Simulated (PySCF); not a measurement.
**C₃H₁₁AlOS₂: density, localisation and related maps**

```xyz
18

C     2.4714   -0.5166    0.6103
S     1.1226    0.6363    1.0655
O     1.7713    1.9087    1.3565
C     0.4866    0.8202   -0.6678
S    -0.4888   -0.6563   -1.0426
C    -2.0685    0.0722   -1.5391
Al   -1.3023   -0.8130    1.3086
H     2.9646   -0.8105    1.5305
H     3.1740   -0.0060   -0.0378
H     2.0348   -1.3831    0.1260
H    -0.1501    1.7007   -0.6796
H     1.3064    0.9305   -1.3734
H    -1.8888    0.8214   -2.3038
H    -2.5661    0.5018   -0.6658
H    -2.6690   -0.7366   -1.9447
H    -0.1162   -1.6230    1.9366
H    -1.5246    0.7442    1.4798
H    -2.5659   -1.5847    0.8291
```

Geometry: GFN2-xTB.

These are results of PBE0/pcSseg-1, SCF density, gas phase, non-relativistic in PySCF 2.14.0, not measurements.

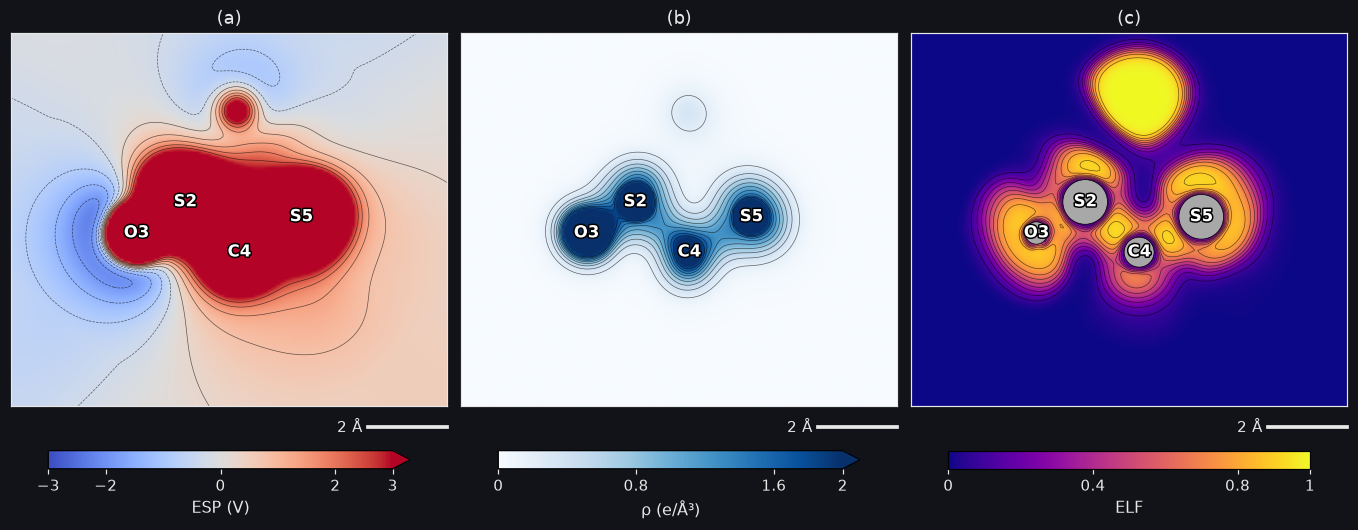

Figure 1. (a) molecular electrostatic potential; (b) electron density; (c) electron localisation function on the plane of atoms O3, S2 and C4. Grey discs cover the atomic cores in the ELF map.

> Read the bonding off the picture.

The plane passes through S, O and C nuclei.
S–O (1.46 Å): ρ at the midpoint is about 2.1 e/Å³; the ELF peaks at about 0.80 between the atoms: a polar covalent bond.
C–S (1.81 Å): the density is about 1.3 e/Å³ at the midpoint; the ELF peaks at about 0.90 between the atoms: a covalent bond.
C–S (1.86 Å): ρ at the midpoint is about 1.2 e/Å³; the ELF peaks at about 0.95 between the atoms; localised, covalent bonding.
The ELF also peaks beside O3 and S2, away from the bonds: lone-pair regions.
In this plane, outside the dense part of the molecule, the potential is most negative (−2.2 V) near O3.

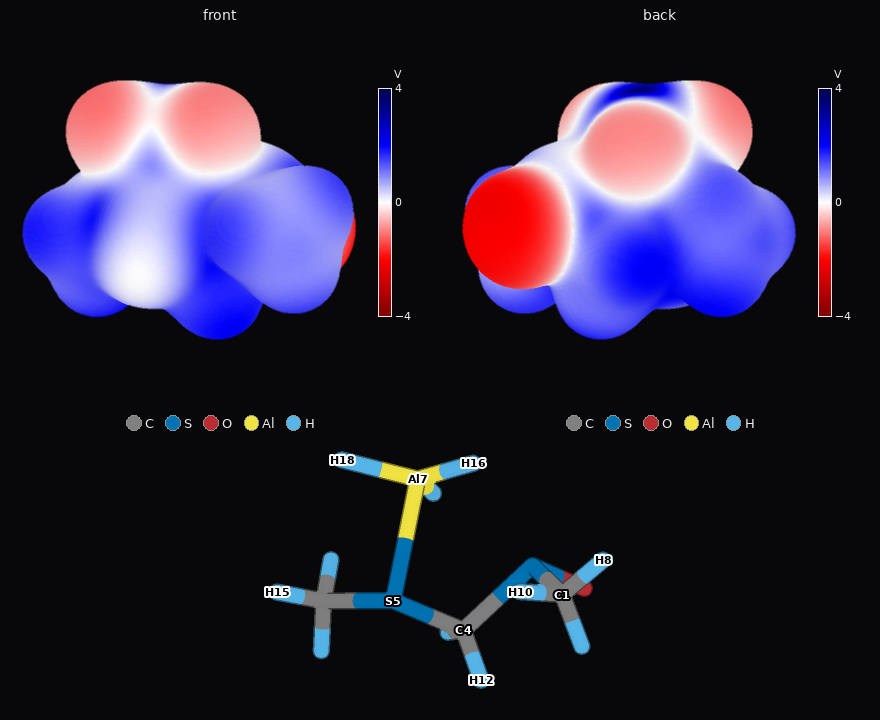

Figure 2. The molecular electrostatic potential painted on the density surface at 0.004 e/bohr³, seen from the front and from behind; the colour scale runs from red (negative) to blue (positive). The bare structure is drawn below in the same view.

> Describe the electrostatic potential map.

The most negative region (about −2.1 V) lies over O3, the most positive (about +2.9 V) over Al7. O3 is a likely acceptor of a hydrogen bond.

> How polar is the molecule by this calculation?

Its dipole moment is 4.47 D.

Timing: the PBE0/pcSseg-1 NMR shielding run behind this (18 atoms in its input) took 79 s on one thread of Arm Neoverse N1, with a peak memory of 0.81 GiB. The host was shared with other jobs.
